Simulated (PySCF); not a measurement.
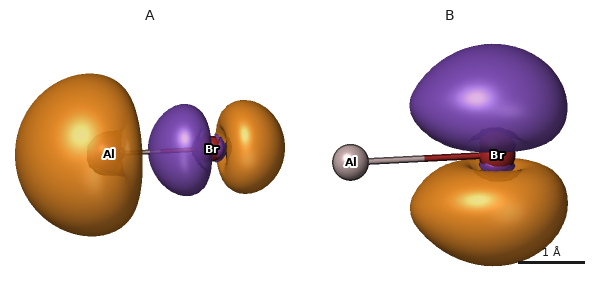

Figure 1: AlBr. Two frontier orbitals, each drawn at the value that holds 80 % of its norm (orange and purple are the two phases), in no order; of a degenerate pair one member is drawn.

The calculation used PBE0/x2c-SVPall, spin-free X2C-1e, Gaussian nucleus, at a bond length of 2.316 Å (PySCF 2.14.0).

Name the orbitals and rank them from lowest to highest energy.

Orbital B: π, occupied, −8.40 eV; mainly on Br (95 %).
Orbital A: σ, occupied, −6.88 eV; mainly on Al (75 %).
